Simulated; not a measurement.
**Single-point calculation of ThSi2**

ThSi2 (3 atoms in the cell), computed with DFT PBE, scalar-relativistic, plane waves, PAW, no spin polarisation.

Figures and captions count atoms from 1; the log counts them from 0 in places.

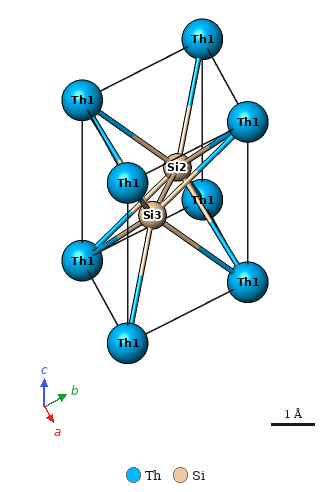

The structure as given in the input (ball-and-stick view of the cell of the calculation, seen at an oblique angle; atoms are numbered from 1 in the order of the input). Near neighbours in the crystal (not all of them lie inside the picture): Th has 12 Si at 3.19 Å; Si has 3 Si at 2.32 Å and 6 Th at 3.19 Å.

The input:
```yaml
crystal:
  lattice:
    - [4.0245665537, 0.0, 0.0]
    - [-2.0122832768, 3.4853768747, 0.0]
    - [0.0, 0.0, 4.3576479853]
  atoms:
    - { symbol: Th, position: [0.0, 0.0, 0.0] }
    - { symbol: Si, position: [0.3333333333, 0.6666666667, 0.5] }
    - { symbol: Si, position: [0.6666666667, 0.3333333333, 0.5] }
basis:
  ecutwfc: 420
  ecutrho_ratio: 4
kpoints:
  mp_grid: { grid: [8, 8, 6] }
hamiltonian:
  xc: pbe
scf:
  occupations: { method: gaussian, width: 0.05 }
output:
  forces: true
  stress: true
  eigenvalues: true
```

Launched with:
```bash
dft run input.yaml --threads 4 --pin off --max-ram 6144MiB --backend cpu --events-out ev --progress --plain --runs-dir out
```

The program's output:
```
Engine: dft, aarch64-unknown-linux-gnu
Pseudopotentials: kind: paw
Pseudopotential: Th, paw, valence charge 12, recommended cutoff 420 eV (normal), Th.paw
Pseudopotential: Si, paw, valence charge 4, recommended cutoff 420 eV (normal), Si.paw
Functional definition: PBE
  parameter kappa = 0.804
  parameter beta = 0.06672455060314922
  exchange = pbe_x(kappa = kappa, mu = beta*pi^2/3)
  correlation = pbe_c(beta = beta)
Crystal: 3 atoms, lattice volume = 61.125 Å³
Basis set: ecut = 420 eV, 1203 PW (Γ), exchange–correlation on 54×54×60 points (8 copies of the dense FFT grid, shifted against one another)
Bands: 14, of which v1, the nominal top of the filled ones, is band 10 counted from 1 (9 counted from 0)
Symmetry: 24 space group operations
Space group: P6/mmm (ITA 191), of the structure as read, at distance tolerance 3.9e-5 Å
k-points: 40 of 384
Non-local potential: Th, projectors of the file, l = 0: 3, l = 1: 2, l = 2: 2, l = 3: 3
Non-local potential: Si, projectors of the file, l = 0: 2, l = 1: 2, l = 2: 2
PAW form: soft (Blöchl's): semilocal exchange-correlation on the pseudo side does not see the compensation charge
PAW one-centre angular grid: Th, 590 points (default); XC on 64 Gauss nodes
PAW one-centre angular grid: Si, 110 points (default); XC on 64 Gauss nodes
Initial density: superposition of atomic densities (neutral atoms: chi_scale 0, normalization atom), corrected by the library's trained network
Initial wavefunctions: pseudopotential atomic-orbital guess
Functional: x = pbe(κ = 0.804, μ = 0.2195149727645171), c = pbe(β = 0.06672455060314922)
SCF iter   1: F=—  HF=-14507.076380 eV  |F-HF|=—  |Δ(HF+E_count)|=         —  Δρ=3.17e-3  dr2=5.56e-3  ethr=1.77e-3  ⟨swp⟩=5.2  Hψ=3224  notcnv=0
preconditioner: auto → none  [insulator: Δε(μ)=0.099 eV  Ē_g=10.355 eV  σ=0.050 eV  W_gap=0.62  n_scr=8 (ndim 8)  ℏωp=20.2 eV  f_vac=0.000  D(μ)=1.28/eV (n_scr^D=8)  ε∞_Penn≈4.8]
SCF iter   2: F=—  HF=-14507.075139 eV  |F-HF|=—  |Δ(HF+E_count)|=   1.24e-3  Δρ=1.47e-3  dr2=8.15e-4  ethr=2.78e-5  ⟨swp⟩=2.6  Hψ=1287  notcnv=0  defer=2
SCF iter   3: F=—  HF=-14507.075412 eV  |F-HF|=—  |Δ(HF+E_count)|=   2.73e-4  Δρ=6.78e-4  dr2=6.56e-4  ethr=4.08e-6  ⟨swp⟩=2.0  Hψ=894  notcnv=0  defer=2
SCF iter   4: F=—  HF=-14507.075286 eV  |F-HF|=—  |Δ(HF+E_count)|=   1.26e-4  Δρ=2.37e-4  dr2=2.31e-5  ethr=3.28e-6  ⟨swp⟩=2.0  Hψ=762  notcnv=0  defer=2
SCF iter   5: F=—  HF=-14507.075328 eV  |F-HF|=—  |Δ(HF+E_count)|=   4.22e-5  Δρ=3.52e-5  dr2=4.16e-7  ethr=1.16e-7  ⟨swp⟩=2.6  Hψ=889  notcnv=0  defer=2
SCF iter   6: F=-14507.075329 eV  HF=-14507.075329 eV  |F-HF|=6.60e-9  |Δ(HF+E_count)|=   1.71e-7  Δρ=8.08e-6  dr2=2.18e-8  ethr=5.00e-10  ⟨swp⟩=6.9  Hψ=2865  notcnv=0
SCF 1 converged in 6 iterations: F = -14507.075329 eV  dr2 = 2.18e-8
  greatest PAW one-centre occupation: 0.978 electrons in one spin orbital (limit 2), on the Th atom at site 0 (counted from 0), in its partial waves of l = 0
```

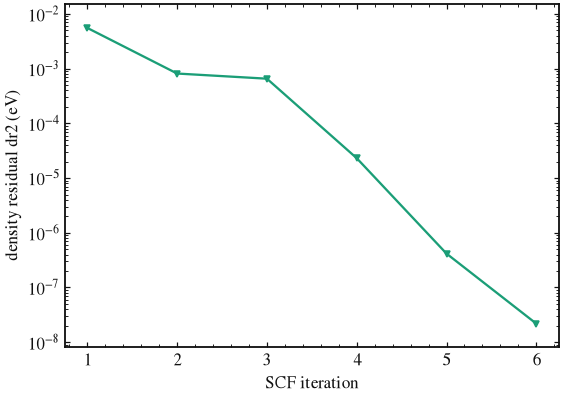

Convergence of the self-consistent field: density residual dr2 against the SCF iteration. The residual falls at every step.

```
SCF converged after 6 iterations
Free energy (F): -14507.075329 eV
Harris-Foulkes:  -14507.075329 eV  (|F-HF|=6.60e-9)
Internal energy: -14507.073708 eV  (E = F + TS)
E sigma→0 (E₀):  -14507.074518 eV
Entropy (-TS):   -0.001621 eV (-0.540 meV/atom)
Fermi energy:    13.273932 eV
--- Per-component energies (eV) ---
  E_band       = 26.936530
  E_kinetic    = 310.439708
  E_local      = -357.154949  (includes V_loc(G=0)·N_el)
  E_nonlocal   = 211.133696
  E_hartree    = 94.324520
  E_xc         = -501.131710
  E_vxc        = -273.760764  (∫ρ·V_xc dr)
  E_paw        = -13075.051841  (= ΣΔE_a)
  E_vpaw       = -52.370084  (= ΣTr[D̂ρ^β])
  E_aug_tail   = 0.000011  (compensation charges beyond the density's cutoff)
  E_ewald      = -1189.633143
  E_smearing   = -0.001621  (= −TS)
  E_closure    = -0.000000  (closes the sum)
  Σ components = -14507.075329   (vs F -14507.075329, Δ=0.00e0)
--- Forces (eV/Å), atoms counted from 1 ---
  atom   1  Th    -0.00000000     0.00000000     0.00000000
  atom   2  Si     0.00000000     0.00000000     0.00000000
  atom   3  Si    -0.00000000    -0.00000000    -0.00000000
  max |Σ_I F_I| component: 3.70e-17 eV/Å
--- Stress (GPa, compression-positive) ---
        3.377722       0.000000      -0.000000
        0.000000       3.377722      -0.000000
       -0.000000      -0.000000      -5.444667
  P = ⅓ Tr σ = 0.4369 GPa (4.369 kbar)
--- Band table (eV; the first three rows and the last of 40) ---
  k-point 0: bands = ["-26.1850", "-4.2766", "-3.8841", "-3.8841", "1.2380", "9.9698", "9.9698", "10.8280", "10.9897", "11.8423", "13.6443", "13.6443", "14.9337", "14.9337"]
  k-point 1: bands = ["-26.1830", "-4.4342", "-3.8754", "-3.8754", "1.6160", "9.4431", "10.0717", "10.0717", "12.0218", "12.1520", "13.1948", "13.1948", "14.6119", "14.6119"]
  k-point 2: bands = ["-26.1791", "-4.7137", "-3.8578", "-3.8578", "2.4394", "8.0128", "10.3105", "10.3105", "12.5291", "12.5291", "12.5466", "13.4442", "13.9540", "13.9540"]
  k-point 39: bands = ["-26.1375", "-4.4790", "-4.4350", "-4.2741", "3.7177", "4.6495", "8.9460", "10.7010", "11.1983", "14.2726", "14.2755", "15.1391", "15.2764", "15.3592"]
```

Key numbers:

| quantity | value |
| --- | --- |
| outcome | converged |
| space group (tolerance 0.01 Å) | P6/mmm (191) |
| electrons treated | 20 |
| free energy | −14507.0753 eV |
| Fermi energy | 13.274 eV |
| gap on the k-point mesh | none (metallic) |
| pressure | 0.44 GPa |
| largest force (length of the vector) | under 0.001 eV/Å |
| hardware | 4 threads of Arm Neoverse V1, 24 GiB of memory available, shared host |
| wall time | 1.2 s (CPU time 2.8 s) |
| peak memory | 0.37 GiB |

Remarks:

Spin–orbit coupling is left out, which matters for Th.
